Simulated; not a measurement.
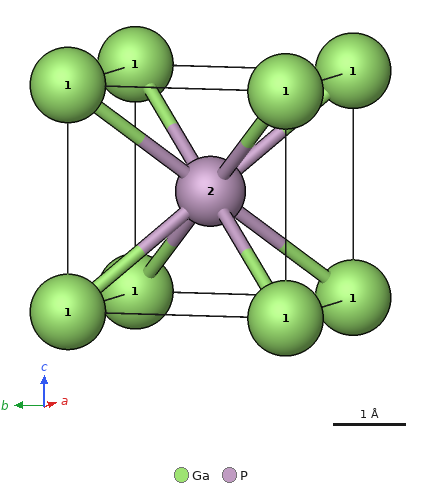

*The structure as given in the input (ball-and-stick view of the cell of the calculation, seen at an oblique angle; atoms are numbered from 1 in the order of the input). An atom can appear more than once, as a periodic image.*

Near neighbours in the periodic cell (some may lie outside the picture): Ga has 8 P at 2.76 Å; P has 8 Ga at 2.76 Å.

Run report: GaP, single-point calculation

System: GaP (Pm-3m, 2 atoms in the cell).
Method: DFT, LDA, plane waves, PAW, no spin polarisation.

The structure was built on a prototype by a generator. Some settings of this run were made unusual or wrong on purpose. The geometry comes from this level: r2SCAN. Figures and captions count atoms from 1; the log counts them from 0 in places.

**Input**
```yaml
crystal:
  lattice:
    - [3.186435077, 0.0, 0.0]
    - [0.0, 3.186435077, 0.0]
    - [0.0, 0.0, 3.186435077]
  atoms:
    - { symbol: Ga, position: [0.0, 0.0, 0.0] }
    - { symbol: P, position: [0.5, 0.5, 0.5] }
kpoints:
  mp_grid: { grid: [1, 1, 1] }
hamiltonian:
  xc: lda
scf:
  occupations: { method: fermi_dirac, width: 0.02 }
output:
  optics:
    e_range: [0.5, 15]
    de: 0.2
    sigma: 0.15
    scissors: 0
    scheme: fermi_dirac
    drude_damping: 0.02
    bands: { spectra_wanted_up_to: 15 }
```

Run on 4 threads of Arm Neoverse V1, 24 GiB of memory available, shared host.

Launch command:
```bash
dft run input.yaml --threads 4 --pin off --max-ram 3686MiB --backend cpu --events-out ev --progress --plain --runs-dir out
```

**Log**
```
Engine: dft, aarch64-unknown-linux-gnu
Pseudopotentials: kind: paw
Pseudopotential: Ga, paw, valence charge 13, recommended cutoff 420 eV (normal), Ga.paw
Pseudopotential: P, paw, valence charge 5, recommended cutoff 420 eV (normal), P.paw
Functional definition: SPW92
  exchange = slater_x
  correlation = pw_c
Crystal: 2 atoms, lattice volume = 32.353 Å³
Basis set: ecut = 420 eV, 619 PW (Γ)
Bands: 13, of which v1, the nominal top of the filled ones, is band 9 counted from 1 (8 counted from 0)
Symmetry: 48 space group operations
Space group: Pm-3m (ITA 221), of the structure as read, at distance tolerance 3.2e-5 Å
k-points: 1
Non-local potential: Ga, projectors of the file, l = 0: 2, l = 1: 2, l = 2: 3, l = 3: 1
Non-local potential: P, projectors of the file, l = 0: 2, l = 1: 2, l = 2: 2
PAW form: soft (Blöchl's): semilocal exchange-correlation on the pseudo side does not see the compensation charge
PAW frozen core: Ga, regenerated for the run's functional, and the local potential with it (the file was generated under x = pbe(κ = 0.804, μ = 0.2195149727645171), c = pbe(β = 0.06672455060314922))
PAW frozen core: P, regenerated for the run's functional, and the local potential with it (the file was generated under x = pbe(κ = 0.804, μ = 0.2195149727645171), c = pbe(β = 0.06672455060314922))
PAW one-centre angular grid: Ga, 590 points (default); XC on 64 Gauss nodes
PAW one-centre angular grid: P, 110 points (default); XC on 64 Gauss nodes
Initial density: superposition of atomic densities (neutral atoms: chi_scale 0, normalization atom), corrected by the library's trained network
Initial wavefunctions: pseudopotential atomic-orbital guess
Functional: x = slater, c = lda
SCF iter   1: F=—  HF=-4422.092994 eV  |F-HF|=—  |Δ(HF+E_count)|=         —  Δρ=6.21e-2  dr2=8.48e-1  ethr=1.77e-3  ⟨swp⟩=6.0  Hψ=73  notcnv=0
preconditioner: auto → none  [insulator: Δε(μ)=5.205 eV  Ē_g=15.718 eV  σ=0.020 eV  W_gap=0.67  n_scr=6 (ndim 8)  ℏωp=27.7 eV  f_vac=0.000  D(μ)=66.67/eV (n_scr^D=3886)  ε∞_Penn≈4.1]
SCF iter   2: F=—  HF=-4421.837151 eV  |F-HF|=—  |Δ(HF+E_count)|=   2.56e-1  Δρ=3.01e-2  dr2=1.63e-1  ethr=1.77e-3  ⟨swp⟩=2.0  Hψ=29  notcnv=0
SCF iter   3: F=—  HF=-4421.804336 eV  |F-HF|=—  |Δ(HF+E_count)|=   3.28e-2  Δρ=6.86e-3  dr2=1.45e-2  ethr=9.05e-4  ⟨swp⟩=3.0  Hψ=26  notcnv=0
SCF iter   4: F=—  HF=-4421.800596 eV  |F-HF|=—  |Δ(HF+E_count)|=   3.74e-3  Δρ=1.74e-3  dr2=7.33e-4  ethr=8.04e-5  ⟨swp⟩=2.0  Hψ=20  notcnv=0
SCF iter   5: F=—  HF=-4421.800622 eV  |F-HF|=—  |Δ(HF+E_count)|=   2.59e-5  Δρ=8.97e-4  dr2=3.50e-4  ethr=4.07e-6  ⟨swp⟩=2.0  Hψ=26  notcnv=0
SCF iter   6: F=—  HF=-4421.800499 eV  |F-HF|=—  |Δ(HF+E_count)|=   1.23e-4  Δρ=2.61e-4  dr2=3.07e-5  ethr=1.94e-6  ⟨swp⟩=2.0  Hψ=18  notcnv=0
SCF iter   7: F=—  HF=-4421.800519 eV  |F-HF|=—  |Δ(HF+E_count)|=   1.95e-5  Δρ=6.36e-5  dr2=7.76e-7  ethr=1.71e-7  ⟨swp⟩=3.0  Hψ=23  notcnv=0
SCF iter   8: F=—  HF=-4421.800480 eV  |F-HF|=—  |Δ(HF+E_count)|=   3.89e-5  Δρ=9.85e-6  dr2=2.63e-8  ethr=4.31e-9  ⟨swp⟩=1.0  Hψ=13  notcnv=0
SCF iter   9: F=—  HF=-4421.800480 eV  |F-HF|=—  |Δ(HF+E_count)|=   6.21e-9  Δρ=1.05e-6  dr2=3.05e-10  ethr=1.46e-10  ⟨swp⟩=2.0  Hψ=21  notcnv=0
SCF iter  10: F=-4421.800480 eV  HF=-4421.800480 eV  |F-HF|=9.09e-13  |Δ(HF+E_count)|=  1.36e-10  Δρ=9.00e-8  dr2=4.61e-12  ethr=1.00e-12  ⟨swp⟩=3.0  Hψ=60  notcnv=0
SCF 1 converged in 10 iterations: F = -4421.800480 eV  dr2 = 4.61e-12
  greatest PAW one-centre occupation: 0.997 electrons in one spin orbital (limit 2), on the Ga atom at site 0 (counted from 0), in its partial waves of l = 2
```

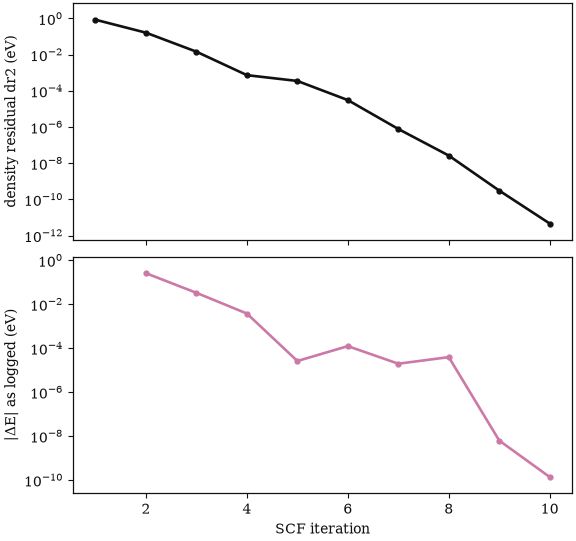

*Convergence of the self-consistent field: density residual dr2 and size of the energy change against the SCF iteration.*

The residual falls at every step.

```
NSCF: frozen V_eff on 1 k-points
Optics k sum: 0 of 1 k-points
Optics k sum: 1 of 1 k-points
Optics k sum: 0 of 1 k-points
Optics k sum: 1 of 1 k-points
Optics k sum: 0 of 1 k-points
Optics k sum: 1 of 1 k-points
Optics k sum: 0 of 1 k-points
Optics k sum: 1 of 1 k-points
Optics k sum: 0 of 1 k-points
Optics k sum: 1 of 1 k-points
WARN: output.optics: on 53 of the rows wanted, those up to 15.000 eV, the energy-loss function is not bounded in the bands left out, and is left empty along some axis. In full: what the bands over the 20 summed would add to eps1, eps2 and the energy-loss function is held between a lower and an upper bound (10 Lanczos steps). eps1, eps2 and their loss function (loss_summed_bands) are given on every row as the summed bands alone make them. Along an axis, on a row where the two bounds hold the loss function to about 1 % of the greater of itself and 0.5 % of |1/eps|, its cell (loss_completed) is given, with the completed eps1 and eps2 that it is formed of (a cell that is left empty reads nan in the table and null in the record). The two bounds hold it so along every axis on 20 of the 73 rows up to 15.000 eV; on the other 53, the lowest at 4.600 eV, those cells are left empty along some axis; the steps ended with no row wanted left that a further step could bound, as where the summed bands' own error is too great, or, of a sum inside the cells of its k-points, where these part, or are assumed to part, too far in what the bands left out add (a denser output.optics.nscf_kmesh narrows that). The run works to bound the rows up to 15.000 eV and no higher ones: a peak of the loss function over that energy may be left empty with no warning. To have the run work for it, set output.optics.bands.spectra_wanted_up_to to a higher energy. perfect_screening_sum, loss_f_sum_n_eff and, beside carriers, perfect_screening_limit are those of loss_summed_bands: over the bounded function the two sums would run over rows that are not all bounded, and lack what the bands left out lay past the top of the energy grid. Bounded is said of the bands left out alone, which are those that the basis at basis.ecutwfc holds: it says nothing of that cutoff, of the k-point mesh, of what the sum inside its cells errs by (eps2_relative_error), of the factors of all_electron_strengths, nor of how far the SCF is converged. The bands left out are taken at the k-points, and what their mean over the points' cells stands off that by is in neither bound: what is assumed of it, which the test of a row counts in, is 0.45 % of |eps| at the most among the values given; a lone k-point or star has no spread of its own, and two or three are taken to part by no less than one; an output.optics.nscf_kmesh whose points fall into four stars or more gives its own (unshifted, two points a side of a simple cubic cell, which gave two of 64 atoms their empty rows back, and three of a face- or body-centred one)
SCF converged after 10 iterations
Free energy (F): -4421.800480 eV
Harris-Foulkes:  -4421.800480 eV  (|F-HF|=9.09e-13)
Internal energy: -4421.720472 eV  (E = F + TS)
E sigma→0 (E₀):  -4421.760476 eV
Entropy (-TS):   -0.080008 eV (-40.004 meV/atom)
Fermi energy:    9.827272 eV
--- Per-component energies (eV) ---
  E_band       = 12.288053
  E_kinetic    = 204.572347
  E_local      = -1936.528199  (includes V_loc(G=0)·N_el)
  E_nonlocal   = 457.256436
  E_hartree    = 905.974987
  E_xc         = -135.903988
  E_vxc        = -126.260162  (∫ρ·V_xc dr)
  E_paw        = -2439.656693  (= ΣΔE_a)
  E_vpaw       = -398.702322  (= ΣTr[D̂ρ^β])
  E_aug_tail   = -0.000108  (compensation charges beyond the density's cutoff)
  E_ewald      = -1479.281085
  E_core_change = 1.845831  (= ΣΔE_core)
  E_smearing   = -0.080008  (= −TS)
  E_closure    = 0.000000  (closes the sum)
  Σ components = -4421.800480   (vs F -4421.800480, Δ=0.00e0)
--- Band table (eV) ---
  k-point 0: bands = ["-4.0997", "-4.0997", "-3.9133", "-3.9133", "-3.9133", "-3.2950", "9.7515", "9.8127", "9.8127", "9.8127", "14.7866", "14.7866", "21.3919"]
```

**File optics_head.txt**
```
# E[eV]	eps2_interband_xx	eps2_interband_yy	eps2_interband_zz	eps2_interband_xy	eps2_interband_xz	eps2_interband_yz	eps1_interband_xx	eps1_interband_yy	eps1_interband_zz	eps1_interband_xy	eps1_interband_xz	eps1_interband_yz	eps2_xx	eps2_yy	eps2_zz	eps2_xy	eps2_xz	eps2_yz	eps1_xx	eps1_yy	eps1_zz	eps1
# format = dft-optics/6
# intraband_term = drude
# n_periodic_directions = 3
# eps1_interband_at_0(xx yy zz xy xz yz) = 93.047524 93.047524 93.047524 0.000000 0.000000 0.000000
# eps1_interband_at_0_completed(xx yy zz) = 93.142225 93.142225 93.142225
# k_sum = mesh_cells
# eps2_relative_error = 1.5420
# drude_weight_relative_error = 1.7784
# eps1_interband_at_0_relative_error = 5.6574
# f_sum_interband_n_eff(xx yy zz) = 4.746220 4.746220 4.746220
# f_sum_interband_n_eff_momentum_only(xx yy zz) = 5.387469 5.387469 5.387469
# fermi_ev = 10.669550
# fermi_mp_grid = 1 1 1
# fermi_mp_shift = 0 0 0
# occupation_method = fermi_dirac
# smearing_width_ev = 2e-2
# drude_damping_ev = 2e-2
# drude_plasma_energy_squared_ev2(xx yy zz xy xz yz) = 143.674016 143.674016 143.674016 0.000000 -0.000000 0.000000
# drude_plasma_energy_ev(xx yy zz) = 11.986410 11.986410 11.986410
# f_sum_intraband_n_eff(xx yy zz) = 3.371156 3.371156 3.371156
# unresolved_interband_energy_squared_ev2(xx yy zz xy xz yz) = 0.000000 0.000000 0.000000 0.000000 0.000000 0.000000
# f_sum_unresolved_interband_n_eff(xx yy zz) = 0.000000 0.000000 0.000000
# f_sum_n_eff(xx yy zz) = 8.117376 8.117376 8.117376 of n_electrons = 18.000000
# loss_f_sum_n_eff(xx yy zz) = 7.955658 7.955658 7.955658
# perfect_screening_sum(xx yy zz) = 0.999989 0.999989 0.999989
# perfect_screening_sum_on_rows(xx yy zz) = 0.999987 0.999987 0.999987
# perfect_screening_limit(xx yy zz) = 1.000000 1.000000 1.000000
# the maxima of the summed bands' own loss function (the loss_summed_bands columns) are measured between the rows too: peak_sampling_summed_bands says what part of their heights the rows count for, and missed_extrema_summed_bands lists those of which they count for under four fifths, the half width
# peak_sampling_summed_bands_xx(least_part_sampled least_sampled_at_ev n_extrema n_missed) = 9.973231e-1 5.15283681019209 2 0
# peak_sampling_summed_bands_yy(least_part_sampled least_sampled_at_ev n_extrema n_missed) = 9.973231e-1 5.152836810192104 2 0
# peak_sampling_summed_bands_zz(least_part_sampled least_sampled_at_ev n_extrema n_missed) = 9.973231e-1 5.152836810192084 2 0
# peak_sampling_completed and missed_extrema_completed say the same of the loss function that is bounded in the bands left out (the loss_completed columns), of its maxima between two points that are bounded alone
# peak_sampling_completed_xx(least_part_sampled least_sampled_at_ev n_extrema n_missed) = 9.998074e-1 2.4125903534936706 1 0
# peak_sampling_completed_yy(least_part_sampled least_sampled_at_ev n_extrema n_missed) = 9.998074e-1 2.4125903534936577 1 0
# peak_sampling_completed_zz(least_part_sampled least_sampled_at_ev n_extrema n_missed) = 9.998074e-1 2.4125903534936555 1 0
# n_bands = 20
# n_bands_set_by = photon_energy
# the loss_summed_bands columns' heights are not shown to be converged in n_bands (drawn for output.optics.bands)
# valid_up_to_ev = 15.862183
# evaluated_top_ev = 42.000000
# all_electron_strengths = true
# band_completion = completed
# the eps1, eps2 and loss_summed_bands columns, and eps_inf_summed_bands or eps1_interband_at_0, are the summed bands' own on every row. eps_inf is eps_inf_completed where that is given along all three axes. loss_summed_bands is the loss function of that eps1 and eps2 (beside carriers the total's).
# response = whole
# tolerance = 0.01
# method = lanczos_chains
# lanczos_steps = 10
# chains_run = together
# ended_by = wanted_rows_settled
# boundable_up_to_ev = 16.312183
# wanted_up_to_ev = 15.000000
# the run works to bound the rows up to wanted_up_to_ev and no higher ones, so that a peak of the completed columns over that energy may read nan with no warning: a higher spectra_wanted_up_to under output.optics.bands (a deck at auto types it in the place of auto) has the run work for it too
# change_inside_cells = 0.0045 (assumed)
# the bands left out are taken at the k-points, and what their mean over the points' cells stands off that by is in neither bound: this much, as a part of |eps| at the most among the values given, which the test of a row counts in (under method = linear_solves it holds an estimate of how far a sum a
# bound_at_0(xx yy zz) = bounded bounded bounded
# rows_by_bound_xx(bounded bounds_too_wide limited_by_band_error limited_by_mesh_spread above_boundable_range not_finite) = 20 0 0 53 0 0
# rows_by_bound_yy(bounded bounds_too_wide limited_by_band_error limited_by_mesh_spread above_boundable_range not_finite) = 20 0 0 53 0 0
# rows_by_bound_zz(bounded bounds_too_wide limited_by_band_error limited_by_mesh_spread above_boundable_range not_finite) = 20 0 0 53 0 0
# bounded_ranges_ev_xx = 0.600000-4.400000
# bounded_ranges_ev_yy = 0.600000-4.400000
# bounded_ranges_ev_zz = 0.600000-4.400000
```

**What the run reported**

| quantity | value |
| --- | --- |
| outcome | converged |
| space group (tolerance 0.01 Å) | Pm-3m (221) |
| electrons treated | 18 |
| free energy | −4421.8005 eV |
| Fermi energy | 9.827 eV |
| band gap | none (metallic) |
| wall time | 3.7 s (CPU time 8.3 s) |
| peak memory | 0.41 GiB |

**Diagnosis**

Some settings of this run were drawn to be unusual or wrong. It converged; results that depend on the unusual settings are not reference values. Notes on the run: the optical spectrum is taken on partly filled bands.
